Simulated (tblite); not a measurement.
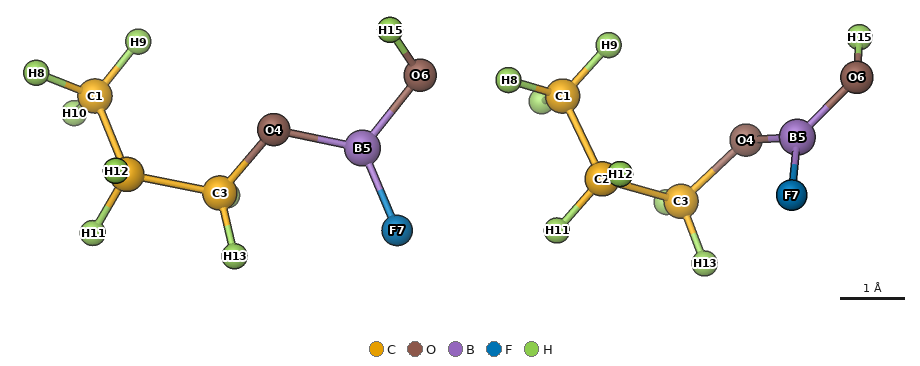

Two geometries of C₃H₈BFO₂, drawn at one scale. One is the start of a relaxation, the other its converged end. Style: ball-and-stick. Shown at a tilt.

Level of theory: GFN2-xTB geometry optimisation, gas phase (tblite). 

> Which one is relaxed?

The right one is the relaxed one. The largest move after the best rigid fit is that of the F atom, 1.66 Å. Largest moves by element: F 1.66 Å, O 0.86 Å, H 0.77 Å, B 0.65 Å, C 0.57 Å. Among the contacts that change: B–O 1.476 → 1.342 Å, B–O 1.451 → 1.343 Å, B–F 1.442 → 1.340 Å, H–O 1.007 → 0.956 Å. Bond angles that change, for instance: C–O–B 113.5° → 123.4°, B–O–H 107.9° → 114.8°, O–B–O 115.3° → 122.0°. Groups turn about C–O by about 95°, B–O by about 30°, C–C by about 20°. The energy falls by 1.481 eV in 156 geometry steps. The run took 0.89 s on 1 thread of Intel(R) Xeon(R) Processor @ 2.70GHz, on a shared host.
